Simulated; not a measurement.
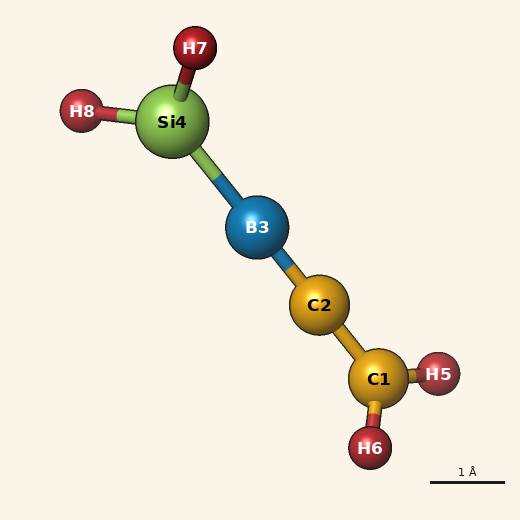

The species has charge +1 and is a spin singlet. The computed structure is the end point of a PBE0-D4/def2-TZVP optimisation. No frequency run is at hand to confirm it as a minimum.

Which atoms are bonded, and how long are the bonds?

| bond | length (Å) |
| --- | --- |
| C1–C2 | 1.304 |
| C1–H5 | 1.091 |
| C1–H6 | 1.091 |
| C2–B3 | 1.376 |
| B3–Si4 | 1.874 |
| Si4–H7 | 1.473 |
| Si4–H8 | 1.473 |

Run time: the PBE0-D4/def2-TZVP run behind this (8 atoms in its input) took 20 s of wall time on 2 threads of Intel Xeon Platinum 8488C. The host was shared, and the program was a development build.
